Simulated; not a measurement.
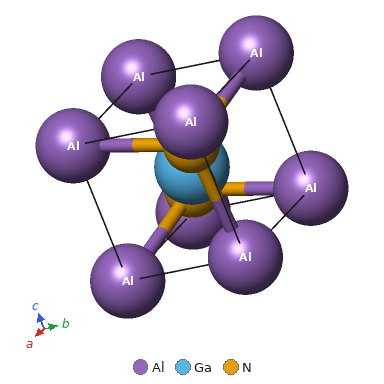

System: AlGaN₂, space group R-3m (No. 166) (cell built by us, not taken from a database). The picture shows the cell.

The given structure:
```
CELL_PARAMETERS angstrom
1.46028 0.84309 4.77069
-1.46028 0.84309 4.77069
0.00000 -1.68618 4.77069
ATOMIC_POSITIONS crystal
Al 0.00000 0.00000 0.00000
Ga 0.50000 0.50000 0.50000
N 0.25340 0.25340 0.25340
N 0.74660 0.74660 0.74660
```

Computed with an electronic-structure code: Born effective charges by linear response at the zone centre, in units of the proton charge, Cartesian axes of the given cell; DFT, r2SCAN, plane waves, PAW. Level: r2SCAN, no spin polarisation.

periodic directions 3; potentials PAW; wave cutoff 500 eV; k mesh 8×8×8.

Predict the mean Born effective charge of each atom. The cases: Al; Ga; N 1; N 2.

The largest in size is that of Ga, 3.26 e, and the charges add up to 0.00 e. Ga is the most anisotropic: its diagonal components run from 3.04 to 3.37 e.

```json
{"atom": "Al", "mean Born effective charge (e)": "3.21", "Born charge xx (e)": "3.105", "Born charge zz (e)": "3.421"}
{"atom": "Ga", "mean Born effective charge (e)": "3.26", "Born charge xx (e)": "3.371", "Born charge zz (e)": "3.035"}
{"atom": "N 1", "mean Born effective charge (e)": "-3.23", "Born charge xx (e)": "-3.238", "Born charge zz (e)": "-3.228"}
{"atom": "N 2", "mean Born effective charge (e)": "-3.23", "Born charge xx (e)": "-3.238", "Born charge zz (e)": "-3.228"}
```

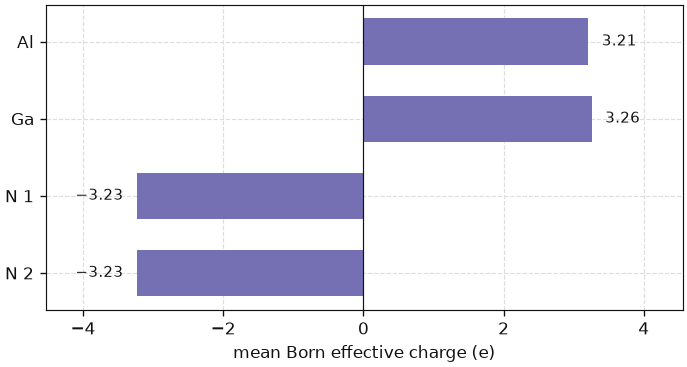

Time and hardware: the run behind this (4 atoms in its input) took 75 s on 2 threads of AMD EPYC 9R45 (Zen 5), with a peak memory of 1.6 GiB. The command was `dft run input.yaml --threads 2 --pin off --max-ram 2211MiB --backend cpu --events-out ev --progress --plain --runs-dir out`. The host was shared, so the time is rough. The program was a development build.
